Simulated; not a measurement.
**Li3Sn: which structure is lowest**

2 trial structures of Li3Sn are relaxed, then compared.

Computed with an electronic-structure code (DFT r2SCAN, scalar-relativistic, plane waves, PAW, unless a step's input says otherwise).

1 further run of the same task is left out (it didn't finish).

**1. The system as given**

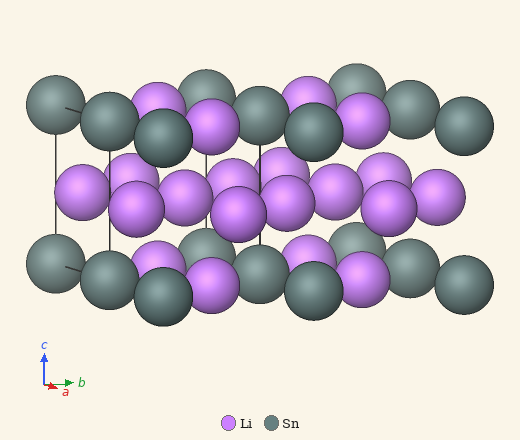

Start, viewed slightly off an axis; lithium purple, tin teal. 2×2×1 cells are drawn. Atoms on the faces are drawn again on the opposite ones.

As a file:

```xyz
4
Lattice="4.1080 0.0000 0.0000 0.0000 4.1080 0.0000 0.0000 0.0000 4.1080" Properties=species:S:1:pos:R:3 pbc="T T T"
Li    0.0000    2.0540    2.0540
Li    2.0540    0.0000    2.0540
Li    2.0540    2.0540    0.0000
Sn    0.0000    0.0000    0.0000
```

This is candidate A: Cu3Au (L1_2) type (Pm-3m, No. 221).

**2. Probe: one point at the start (candidate A)**

input.yaml

```yaml
crystal:
  lattice:
    - [4.1079704706, 0.0, 0.0]
    - [0.0, 4.1079704706, 0.0]
    - [0.0, 0.0, 4.1079704706]
  atoms:
    - { symbol: Li, position: [0.0, 0.5, 0.5] }
    - { symbol: Li, position: [0.5, 0.0, 0.5] }
    - { symbol: Li, position: [0.5, 0.5, 0.0] }
    - { symbol: Sn, position: [0.0, 0.0, 0.0] }
basis:
  ecutwfc: 500
kpoints:
  mp_grid: { grid: [4, 4, 4] }
hamiltonian:
  xc: r2scan
scf:
  occupations: { method: gaussian, width: 0.1 }
  lower_state_search: "off"
output:
  forces: true
  stress: true
  eigenvalues: true
```

Command:

```console
> dft run input.yaml --threads 1 --pin off --max-ram 2560MiB --backend cpu --events-out ev --progress --plain --runs-dir out
```

Output (excerpt; [...] marks lines left out):

```text
Warning: RAYON_NUM_THREADS=1 ignored (pool sized by the plan → 1); use --threads N
[...]
Pseudopotentials: kind: paw
Pseudopotential: Li, paw, valence charge 3, recommended cutoff 500 eV (meta_gga), Li.paw
Pseudopotential: Sn, paw, valence charge 14, recommended cutoff 500 eV (meta_gga), Sn.paw
Functional definition: r2SCAN
[...]
Crystal: 4 atoms, lattice volume = 69.324 Å³
Basis set: ecut = 500 eV, 1791 PW (Γ), exchange–correlation on 120×120×120 points (64 copies of the dense FFT grid, shifted against one another)
Bands: 16, of which v1, the nominal top of the filled ones, is band 12 counted from 1 (11 counted from 0)
Symmetry: 48 space group operations
[...]
E sigma→0 (E₀):  -6655.345378 eV
Entropy (-TS):   -0.010915 eV (-2.729 meV/atom)
Fermi energy:    5.700252 eV
[...]
--- Forces (eV/Å), atoms counted from 1 ---
  atom   1  Li     0.00000000     0.00000000     0.00000000
  atom   2  Li     0.00000000    -0.00000000    -0.00000000
  atom   3  Li     0.00000000    -0.00000000     0.00000000
  atom   4  Sn    -0.00000000    -0.00000000    -0.00000000
[...]
--- Stress (GPa, compression-positive) ---
        2.663711       0.000000       0.000000
        0.000000       2.663711       0.000000
        0.000000       0.000000       2.663711
  P = ⅓ Tr σ = 2.6637 GPa (26.637 kbar)
--- Band table (eV; the first three rows and the last of 10) ---
  k-point 0: bands = ["-42.2130", "-42.1780", "-42.1780", "-15.9944", "-15.9944", "-15.9846", "-15.9846", "-15.9846", "-3.1629", "5.2319", "5.2319", "5.2319", "7.6025", "10.1843", "10.1843", "14.0482"]
[...]
```

It took 2.9 s on 1 thread of Arm Neoverse V1, shared host; peak memory 0.41 GiB.

Read-out: pressure 2.7 GPa, largest force 0.00 eV/Å, gap on this mesh none (metal). The gap decides the next run's mesh: 12×12×12 points.

**3. Relaxing cell and atoms (candidate A)**

input.yaml, as its differences from that of step 2:

```diff
@@ -13,3 +13,3 @@
 kpoints:
-  mp_grid: { grid: [4, 4, 4] }
+  mp_grid: { grid: [12, 12, 12] }
 hamiltonian:
@@ -18,3 +18,2 @@
   occupations: { method: gaussian, width: 0.1 }
-  lower_state_search: "off"
 output:
@@ -23 +22,10 @@
   eigenvalues: true
+  write_density: true
+  write_potential: true
+  elf: true
+  volumetric_format: npy
+relax:
+  adjacent_minimum: "off"
+  f_tol: 0.01
+  max_steps: 80
+  cell: { stress_tol: 0.05 }
```

Command:

```console
> dft run input.yaml --threads 1 --pin off --max-ram 2560MiB --backend cpu --events-out ev --progress --plain --runs-dir out
```

Output:

```text
Warning: RAYON_NUM_THREADS=1 ignored (pool sized by the plan → 1); use --threads N
Engine: dft, aarch64-unknown-linux-gnu
[... 4 set-up lines as earlier in the session ...]
  parameter k0 = 0.174
  parameter k1 = 0.065
  parameter a1 = 4.9479
  exchange = r2scan_x(k0 = k0, k1 = k1, a1 = a1)
  correlation = r2scan_c
Crystal: 4 atoms, lattice volume = 69.324 Å³
Basis set: ecut = 500 eV, 1791 PW (Γ), exchange–correlation on 120×120×120 points (64 copies of the dense FFT grid, shifted against one another)
Bands: 16, of which v1, the nominal top of the filled ones, is band 12 counted from 1 (11 counted from 0)
[... 1 set-up line as earlier in the session ...]
Space group: Pm-3m (ITA 221), of the structure as read, at distance tolerance 4.1e-5 Å
k-points: 84 of 1728
Non-local potential: Li, projectors of the file, l = 0: 3, l = 1: 2, l = 2: 1
Non-local potential: Sn, projectors of the file, l = 0: 2, l = 1: 2, l = 2: 2, l = 3: 2
PAW form: soft (Blöchl's): semilocal exchange-correlation on the pseudo side does not see the compensation charge
PAW frozen core: Sn, regenerated for the run's functional (the file was generated under x = pbe(κ = 0.804, μ = 0.2195149727645171), c = pbe(β = 0.06672455060314922))
PAW one-centre angular grid: Li, 302 points (default); XC on 327 of its mesh's 2665 points in the sphere
PAW one-centre angular grid: Sn, 590 points (default); XC on 249 of its mesh's 2787 points in the sphere
Initial density: superposition of atomic densities (neutral atoms: chi_scale 0, normalization atom), corrected by the library's trained network
Initial wavefunctions: pseudopotential atomic-orbital guess
Functional: x = r2scan, c = r2scan; τ floored in thin density (d = 2e-4 eV/Å³)
SCF iter   1: F=—  HF=-6655.138392 eV  |F-HF|=—  |Δ(HF+E_count)|=         —  Δρ=3.99e-3  dr2=7.32e-3  dr2_τ=4.32e-3  ethr=1.77e-3  ⟨swp⟩=6.0  Hψ=6929  notcnv=0
preconditioner: auto → Kerker (q_TF=auto, 2.270 Å⁻¹)  [metal: Δε(μ)=0.040 eV  Ē_g=7.392 eV  σ=0.100 eV  W_gap=0.22  n_scr=18 (ndim 8)  ℏωp=11.8 eV  f_vac=0.000  D(μ)=1.91/eV (n_scr^D=18)]
SCF iter   2: F=—  HF=-6655.158050 eV  |F-HF|=—  |Δ(HF+E_count)|=   1.97e-2  Δρ=2.08e-3  dr2=1.84e-3  dr2_τ=3.95e-5  ethr=3.18e-5  ⟨swp⟩=2.0  Hψ=3333  notcnv=0  defer=27
SCF iter   3: F=—  HF=-6655.158736 eV  |F-HF|=—  |Δ(HF+E_count)|=   6.86e-4  Δρ=6.19e-4  dr2=3.38e-4  dr2_τ=4.13e-6  ethr=8.02e-6  ⟨swp⟩=2.0  Hψ=1606  notcnv=0  defer=27
SCF iter   4: F=—  HF=-6655.158774 eV  |F-HF|=—  |Δ(HF+E_count)|=   3.85e-5  Δρ=2.06e-4  dr2=4.33e-5  dr2_τ=2.07e-7  ethr=1.47e-6  ⟨swp⟩=2.7  Hψ=2068  notcnv=0  defer=27
SCF iter   5: F=—  HF=-6655.158783 eV  |F-HF|=—  |Δ(HF+E_count)|=   9.18e-6  Δρ=5.16e-5  dr2=3.65e-6  dr2_τ=2.41e-8  ethr=1.88e-7  ⟨swp⟩=2.1  Hψ=1581  notcnv=0  defer=27
SCF iter   6: F=—  HF=-6655.158784 eV  |F-HF|=—  |Δ(HF+E_count)|=   2.46e-7  Δρ=1.79e-5  dr2=6.11e-7  dr2_τ=5.75e-9  ethr=1.59e-8  ⟨swp⟩=1.5  Hψ=1562  notcnv=0  defer=27
SCF iter   7: F=-6655.158784 eV  HF=-6655.158784 eV  |F-HF|=1.35e-8  |Δ(HF+E_count)|=   1.24e-7  Δρ=2.76e-6  dr2=1.71e-8  dr2_τ=2.15e-11  ethr=4.35e-10  ⟨swp⟩=7.8  Hψ=7810  notcnv=0
SCF 1 converged in 7 iterations: F = -6655.158784 eV  dr2 = 1.71e-8
relax step   1: F+E_penalty+E_count = -6655.15878351 eV  Δ(F+E_penalty+E_count) = +0.000e0 eV  max|allowed force component| = 5.287e-30 eV/Å  Δτ_max = 0.0000 Å  P = +2.236 GPa  Ω = 69.324 Å³  (7 SCF iters, dr2 threshold 1.00e-7 eV, accepted)
Crystal: 4 atoms, lattice volume = 75.683 Å³
Basis set: ecut = 500 eV, 1935 PW (Γ), exchange–correlation on 120×120×120 points (64 copies of the dense FFT grid, shifted against one another)
Initial density: handed on by an earlier stage of this run
Initial wavefunctions: those handed on with the density
iter 1 solved again at ethr=5.24e-5 eV; its pass at ethr=3.10e-3 eV (dr2=1.21e-2 eV) is discarded
SCF iter   1: F=—  HF=-6655.115758 eV  |F-HF|=—  |Δ(HF+E_count)|=         —  Δρ=2.27e-3  dr2=1.30e-2  dr2_τ=1.98e-2  ethr=5.24e-5  ⟨swp⟩=1.3  Hψ=8866  notcnv=0
preconditioner: auto → Kerker (q_TF=auto, 2.237 Å⁻¹)  [metal: Δε(μ)=0.015 eV  Ē_g=7.023 eV  σ=0.100 eV  W_gap=0.08  n_scr=18 (ndim 8)  ℏωp=11.3 eV  f_vac=0.000  D(μ)=1.89/eV (n_scr^D=18)]
SCF iter   2: F=—  HF=-6655.192963 eV  |F-HF|=—  |Δ(HF+E_count)|=   7.72e-2  Δρ=1.91e-3  dr2=8.11e-3  dr2_τ=1.62e-5  ethr=5.24e-5  ⟨swp⟩=2.0  Hψ=2670  notcnv=0
SCF iter   3: F=—  HF=-6655.190628 eV  |F-HF|=—  |Δ(HF+E_count)|=   2.33e-3  Δρ=2.58e-4  dr2=4.84e-5  dr2_τ=2.24e-5  ethr=3.53e-5  ⟨swp⟩=2.0  Hψ=1564  notcnv=0
SCF iter   4: F=—  HF=-6655.190805 eV  |F-HF|=—  |Δ(HF+E_count)|=   1.76e-4  Δρ=2.08e-4  dr2=4.05e-5  dr2_τ=6.52e-7  ethr=2.10e-7  ⟨swp⟩=2.0  Hψ=2335  notcnv=0
SCF iter   5: F=—  HF=-6655.190811 eV  |F-HF|=—  |Δ(HF+E_count)|=   6.27e-6  Δρ=3.86e-5  dr2=2.06e-6  dr2_τ=2.50e-8  ethr=1.76e-7  ⟨swp⟩=2.0  Hψ=1655  notcnv=0
SCF iter   6: F=—  HF=-6655.190811 eV  |F-HF|=—  |Δ(HF+E_count)|=   3.12e-7  Δρ=2.46e-5  dr2=1.10e-6  dr2_τ=1.31e-8  ethr=1.74e-9  ⟨swp⟩=11.2  Hψ=10942  notcnv=0
SCF iter   7: F=-6655.190811 eV  HF=-6655.190811 eV  |F-HF|=5.02e-8  |Δ(HF+E_count)|=   2.46e-7  Δρ=1.49e-5  dr2=1.65e-7  dr2_τ=1.38e-9  ethr=1.74e-9  ⟨swp⟩=6.7  Hψ=8072  notcnv=0
SCF 2 converged in 7 iterations: F = -6655.190811 eV  dr2 = 1.65e-7
relax step   2: F+E_penalty+E_count = -6655.19081083 eV  Δ(F+E_penalty+E_count) = -3.203e-2 eV  max|allowed force component| = 1.192e-30 eV/Å  Δτ_max = 0.0000 Å  P = -0.430 GPa  Ω = 75.683 Å³  energy of the carried Pulay correction = -1.802e-4 eV  (7 SCF iters, dr2 threshold 4.00e-7 eV, accepted)
Crystal: 4 atoms, lattice volume = 74.579 Å³
Basis set: ecut = 500 eV, 1863 PW (Γ), exchange–correlation on 120×120×120 points (64 copies of the dense FFT grid, shifted against one another)
iter 1 solved again at ethr=7.86e-7 eV; its pass at ethr=3.10e-3 eV (dr2=1.81e-4 eV) is discarded
SCF iter   1: F=—  HF=-6655.191034 eV  |F-HF|=—  |Δ(HF+E_count)|=         —  Δρ=3.62e-4  dr2=3.33e-4  dr2_τ=5.22e-4  ethr=7.86e-7  ⟨swp⟩=2.7  Hψ=8559  notcnv=0
eigensolver tolerance schedule calibrated: the retry pair's looser diagonalisation under-reported the residual by θ = 0.46 (0.13/decade); ethr = c·dr2/N_el runs at the constant in force after the calibration composes with the one it found (an armed cap, an earlier calibration), c = 6.2e-2
preconditioner: auto → Kerker (q_TF=auto, 2.243 Å⁻¹)  [metal: Δε(μ)=0.022 eV  Ē_g=7.100 eV  σ=0.100 eV  W_gap=0.12  n_scr=18 (ndim 8)  ℏωp=11.4 eV  f_vac=0.000  D(μ)=1.87/eV (n_scr^D=18)]
SCF iter   2: F=—  HF=-6655.192539 eV  |F-HF|=—  |Δ(HF+E_count)|=   1.50e-3  Δρ=2.96e-4  dr2=1.86e-4  dr2_τ=3.82e-7  ethr=7.86e-7  ⟨swp⟩=2.0  Hψ=2322  notcnv=0
SCF iter   3: F=—  HF=-6655.192484 eV  |F-HF|=—  |Δ(HF+E_count)|=   5.42e-5  Δρ=3.73e-5  dr2=8.25e-7  dr2_τ=3.71e-7  ethr=5.02e-7  ⟨swp⟩=2.1  Hψ=1670  notcnv=0
SCF iter   4: F=—  HF=-6655.192488 eV  |F-HF|=—  |Δ(HF+E_count)|=   3.85e-6  Δρ=2.92e-5  dr2=5.41e-7  dr2_τ=1.26e-8  ethr=1.08e-9  ⟨swp⟩=11.2  Hψ=10591  notcnv=0
SCF iter   5: F=-6655.192488 eV  HF=-6655.192488 eV  |F-HF|=2.43e-9  |Δ(HF+E_count)|=   1.96e-7  Δρ=8.94e-6  dr2=7.91e-8  dr2_τ=3.61e-10  ethr=1.08e-9  ⟨swp⟩=9.2  Hψ=8987  notcnv=0
SCF 3 converged in 5 iterations: F = -6655.192488 eV  dr2 = 7.91e-8
relax step   3: F+E_penalty+E_count = -6655.19248838 eV  Δ(F+E_penalty+E_count) = -1.678e-3 eV  max|allowed force component| = 6.564e-31 eV/Å  Δτ_max = 0.0000 Å  P = -0.043 GPa  Ω = 74.579 Å³  energy of the carried Pulay correction = -1.500e-4 eV  (5 SCF iters, dr2 threshold 4.00e-7 eV, accepted)
Basis set: ecut = 500 eV, 1863 PW (Γ), exchange–correlation on 128×128×128 points (64 copies of the dense FFT grid, shifted against one another)
Initial wavefunctions: pseudopotential atomic-orbital guess (no wavefunctions were taken with the density)
iter 1 solved again at ethr=6.15e-7 eV; its pass at ethr=3.10e-3 eV (dr2=1.41e-4 eV) is discarded
SCF iter   1: F=—  HF=-6655.192110 eV  |F-HF|=—  |Δ(HF+E_count)|=         —  Δρ=2.02e-4  dr2=1.37e-6  dr2_τ=1.54e-7  ethr=6.15e-7  ⟨swp⟩=2.5  Hψ=10115  notcnv=0
preconditioner: auto → Kerker (q_TF=auto, 2.243 Å⁻¹)  [metal: Δε(μ)=0.028 eV  Ē_g=7.100 eV  σ=0.100 eV  W_gap=0.16  n_scr=18 (ndim 8)  ℏωp=11.4 eV  f_vac=0.000  D(μ)=1.86/eV (n_scr^D=18)]
SCF iter   2: F=—  HF=-6655.192509 eV  |F-HF|=—  |Δ(HF+E_count)|=   3.99e-4  Δρ=1.02e-4  dr2=1.60e-7  dr2_τ=2.26e-6  ethr=5.94e-9  ⟨swp⟩=2.0  Hψ=2333  notcnv=0
SCF iter   3: F=—  HF=-6655.192641 eV  |F-HF|=—  |Δ(HF+E_count)|=   1.32e-4  Δρ=2.56e-5  dr2=1.18e-8  dr2_τ=1.44e-7  ethr=6.95e-10  ⟨swp⟩=2.2  Hψ=2353  notcnv=0
SCF iter   4: F=—  HF=-6655.192650 eV  |F-HF|=—  |Δ(HF+E_count)|=   8.99e-6  Δρ=1.20e-6  dr2=1.05e-9  dr2_τ=5.33e-11  ethr=5.11e-11  ⟨swp⟩=2.3  Hψ=2355  notcnv=0
SCF iter   5: F=—  HF=-6655.192650 eV  |F-HF|=—  |Δ(HF+E_count)|=   3.62e-9  Δρ=2.48e-7  dr2=7.41e-11  dr2_τ=2.34e-12  ethr=4.58e-12  ⟨swp⟩=2.2  Hψ=1755  notcnv=0
SCF iter   6: F=-6655.192650 eV  HF=-6655.192650 eV  |F-HF|=9.09e-12  |Δ(HF+E_count)|=  7.28e-11  Δρ=1.17e-7  dr2=2.83e-11  dr2_τ=1.82e-13  ethr=1.00e-12  ⟨swp⟩=6.0  Hψ=5310  notcnv=0
SCF 4 converged in 6 iterations: F = -6655.192650 eV  dr2 = 2.83e-11
relax step   4: F+E_penalty+E_count = -6655.19264971 eV  Δ(F+E_penalty+E_count) = -1.613e-4 eV  max|allowed force component| = 9.275e-31 eV/Å  Δτ_max = 0.0000 Å  P = -0.042 GPa  Ω = 74.579 Å³  stress off target by 4.15e-2 GPa  SCF on the basis re-selected at this cell (its energy is not comparable with the rows above)  (6 SCF iters)
basis re-selected at this cell: Δ(F+E_penalty+E_count) = -1.613e-4 eV, ΔP = +0.001 GPa vs the last step (what re-selecting the basis moved, of the pressure what is left beyond the Pulay correction that the steps carried, after the strain that the cell walked since its last selection, with what the two solves' SCF thresholds leave and, on support functions, any second-order correction that the steps lacked; it is no measure of the basis error at this ecutwfc). The dense FFT grid was sized anew with the basis: this SCF ran on 32×32×32 points, the steps before it on 30×30×30, so part of this shift can come from that change (see relax.cell in the input reference). This SCF's stress stands 4.15e-2 GPa from its target on what of the cell is left free (relax.cell.stress_tol is 5.00e-2 GPa) and its largest allowed force component is 9.28e-31 eV/Å (relax.f_tol is 1.00e-2 eV/Å): within both
SCF converged after 6 iterations
Free energy (F): -6655.192650 eV
Harris-Foulkes:  -6655.192650 eV  (|F-HF|=9.09e-12)
Internal energy: -6655.183333 eV  (E = F + TS)
E sigma→0 (E₀):  -6655.187991 eV
Entropy (-TS):   -0.009317 eV (-2.329 meV/atom)
Fermi energy:    4.902358 eV
--- Per-component energies (eV) ---
  E_band       = -412.717111
  E_kinetic    = 252.329885
  E_local      = -1535.249923  (includes V_loc(G=0)·N_el)
  E_nonlocal   = -132.625812
  E_hartree    = 777.159288
  E_xc         = -405.013479
  E_vxc        = -148.334398  (∫ρ·V_xc dr)
  E_paw        = -4225.376004  (= ΣΔE_a)
  E_vpaw       = -412.731715  (= ΣTr[D̂ρ^β])
  E_aug_tail   = -0.000313  (compensation charges beyond the density's cutoff)
  E_vtau       = 9.576479  (kinetic-family band-sum trace: ∫τ·v_τ [+ j·A + Jᵃ·Aᵃ] dr)
  E_ewald      = -1387.142295
  E_core_change = 0.735320  (= ΣΔE_core)
  E_smearing   = -0.009317  (= −TS)
  E_closure    = 0.000000  (closes the sum)
  Σ components = -6655.192650   (vs F -6655.192650, Δ=0.00e0)
--- Forces (eV/Å), atoms counted from 1 ---
  atom   1  Li     0.00000000     0.00000000    -0.00000000
  atom   2  Li     0.00000000    -0.00000000     0.00000000
  atom   3  Li     0.00000000     0.00000000    -0.00000000
  atom   4  Sn     0.00000000     0.00000000    -0.00000000
  max |Σ_I F_I| component: 2.07e-30 eV/Å
--- Stress (GPa, compression-positive) ---
       -0.041526       0.000000      -0.000000
        0.000000      -0.041526       0.000000
       -0.000000       0.000000      -0.041526
  P = ⅓ Tr σ = -0.0415 GPa (-0.415 kbar)
--- Band table (eV; the first three rows and the last of 84) ---
  k-point 0: bands = ["-42.8591", "-42.8326", "-42.8326", "-16.6762", "-16.6762", "-16.6696", "-16.6696", "-16.6696", "-3.5429", "4.6580", "4.6580", "4.6580", "6.7279", "9.4185", "9.4185", "12.9909"]
  k-point 1: bands = ["-42.8587", "-42.8330", "-42.8326", "-16.6762", "-16.6749", "-16.6700", "-16.6700", "-16.6695", "-3.5045", "4.2320", "4.7168", "4.7168", "6.9913", "9.3925", "9.7462", "12.5746"]
  k-point 2: bands = ["-42.8575", "-42.8342", "-42.8326", "-16.6763", "-16.6713", "-16.6711", "-16.6711", "-16.6695", "-3.3937", "3.4066", "4.8899", "4.8899", "7.3880", "9.3237", "10.6613", "11.5741"]
  k-point 83: bands = ["-42.8411", "-42.8411", "-42.8411", "-16.6798", "-16.6798", "-16.6798", "-16.6458", "-16.6458", "-0.9116", "2.5942", "2.5942", "2.5942", "4.8566", "7.9398", "7.9398", "7.9398"]
--- Relaxed structure (3 steps of the walk, 3 accepted, 1 SCFs on fresh bases) ---
  F+E_penalty+E_count = -6655.19264971 eV   max|allowed force component| = 9.275e-31 eV/Å   (the final SCF, on the basis selected at the relaxed cell)
  cell:  # Å, volume = 74.5787 Å³
    - [4.209252750328888, 9.830267424476516e-35, 1.0271626370065257e-33]
    - [9.830267424476516e-35, 4.209252750328888, 6.419766481290786e-35]
    - [1.1555579666323413e-33, 6.419766481290786e-35, 4.209252750328888]
  atoms:
    - { symbol: Li, position: [1.904612132698527e-35, 0.5, 0.5] }
    - { symbol: Li, position: [0.5, -6.592888151653455e-36, 0.5] }
    - { symbol: Li, position: [0.5, 0.5, -2.6859914691913745e-36] }
    - { symbol: Sn, position: [1.7092672985747716e-35, 1.2209052132646837e-36, -7.325431279614087e-37] }
```

Run time: 60 s. Hardware: 1 thread of Arm Neoverse V1, shared host; peak memory 0.56 GiB.

Relaxation path:

| step | energy from step 1 (eV/cell) | largest force component (eV/Å) | pressure (GPa) | volume (Å³) |
| --- | --- | --- | --- | --- |
| 1 | 0.0000 | 0.0000 | 2.24 | 69.32 |
| 2 | -0.0320 | 0.0000 | -0.43 | 75.68 |
| 3 | -0.0337 | 0.0000 | -0.04 | 74.58 |
| 4 | -0.0339 | 0.0000 | -0.04 | 74.58 |

Step 1 is the start. Step 4 repeats the geometry before it on a plane-wave basis chosen anew for that cell, so its energy need not be comparable with the rows above.

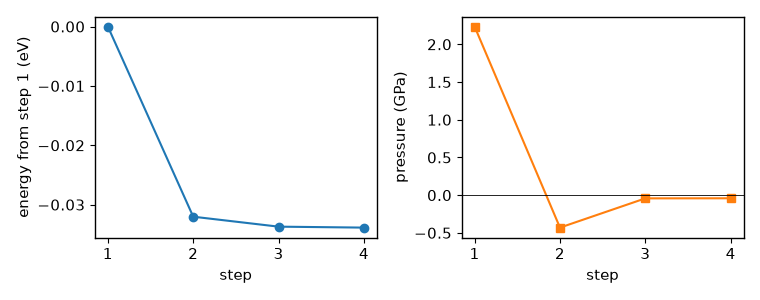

Energy and pressure along the relaxation.

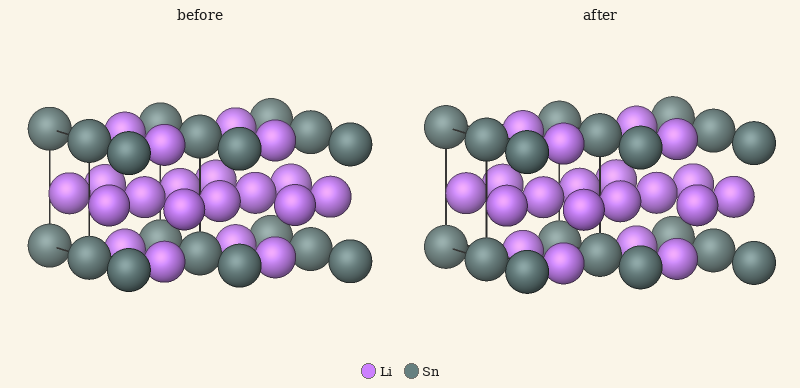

The structure before (left) and after (right) the relaxation, drawn at the same scale.

|  | before | after | change |
| --- | --- | --- | --- |
| a (Å) | 4.108 | 4.209 | +2.5 % |
| b (Å) | 4.108 | 4.209 | +2.5 % |
| c (Å) | 4.108 | 4.209 | +2.5 % |
| volume (Å³/atom) | 17.33 | 18.64 | +7.6 % |
| shortest distance (Å) | 2.905 | 2.976 | +2.5 % |
| space group (0.01 Å) | Pm-3m | Pm-3m | same |

Forces and stress were held to the start's 48 operations: a distortion of lower symmetry was not tested.

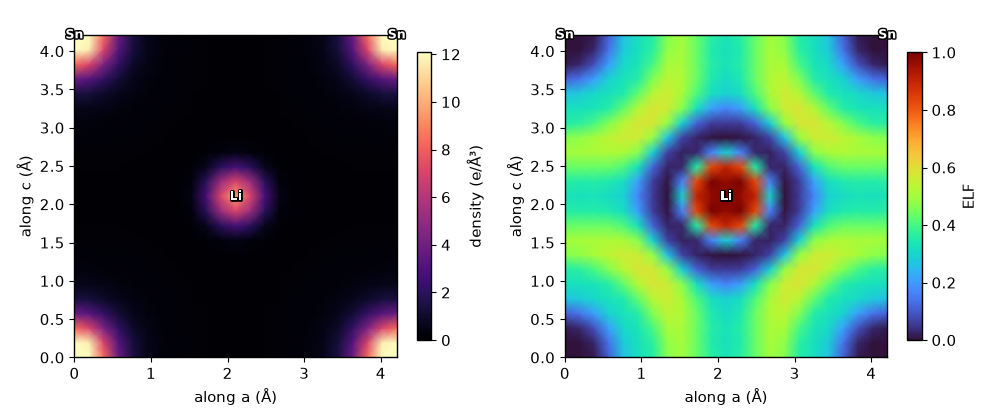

Density (left) and ELF (right) in a lattice plane of the grid's cell (edges 4.21 and 4.21 Å, at 0.000 of the third edge), which holds Li and Sn. Only atoms in the plane are labelled; the density scale stops at 12.08 e/Å³. Both are smooth fields of the valence electrons: close to the nuclei they are not physical.

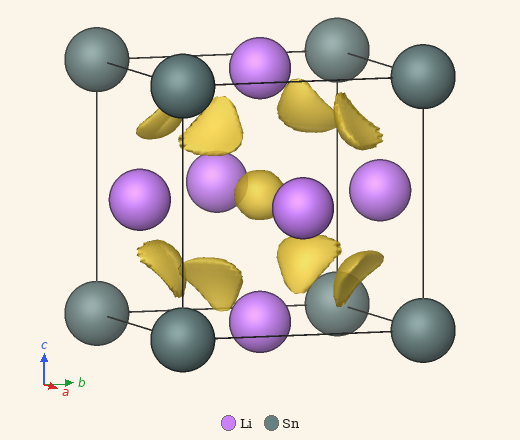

Surface of ELF = 0.59, drawn in one cell.

Outside the cores ELF peaks at 0.65 between the atoms, 2.1 Å from Li.

(Continued in part 2 of 3.)
